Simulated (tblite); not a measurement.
## Nudged elastic band, with input and output: C3H9NSSi

- system: C3H9NSSi, SMILES CN(C)C([SiH3])=S
- method: GFN2-xTB climbing-image nudged elastic band, gas phase (tblite 0.8.0)

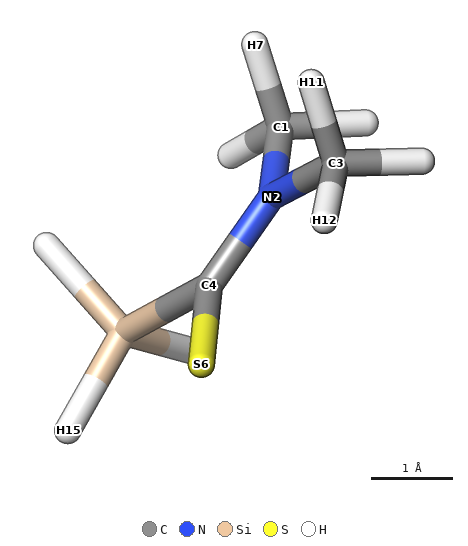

**Figure 1.** The structure as given in the input (stick view, seen at a tilt; atoms are numbered from 1 in the order of the input).

## The input
```
{"job": {"xc": "GFN2-xTB", "basis": "xTB", "kind": "neb"}, "charge": 0, "multiplicity": 1}
C     -0.506709     0.993545     0.932799
N     -0.561582    -0.136858     0.043421
C     -1.874064    -0.729608    -0.062712
C      0.495507    -0.604329    -0.623319
Si     2.238947     0.153700    -0.503617
S      0.384092    -1.913081    -1.636113
H     -1.190335     1.773592     0.584868
H      0.498136     1.402350     0.982165
H     -0.816302     0.690936     1.937542
H     -2.207854    -1.079350     0.916706
H     -2.588641     0.005903    -0.438635
H     -1.827637    -1.572097    -0.750136
H      2.673576     0.087452     0.896011
H      2.161741     1.553680    -0.935093
H      3.116713    -0.617845    -1.365799
```

The first line tells a small driver script what to run in tblite; the rest is the geometry in Å.

Launch command:
```bash
OMP_NUM_THREADS=1 python <driver script> task.json out
```

## Log
```
image   E - E0 / eV
  0       0.0000
  1       0.1592
  2       0.5814
  3       0.8598
  4       0.4370
  5       0.0859
  6       0.0001
```

## Summary

- outcome: converged
- forward barrier: 0.860 eV
- hardware: 1 CPU thread, shared host
- wall time: 1.8 s
- peak memory: 0.2 GiB

Hardware: one thread of Intel Xeon Platinum 8488C. The machine was shared with other jobs.
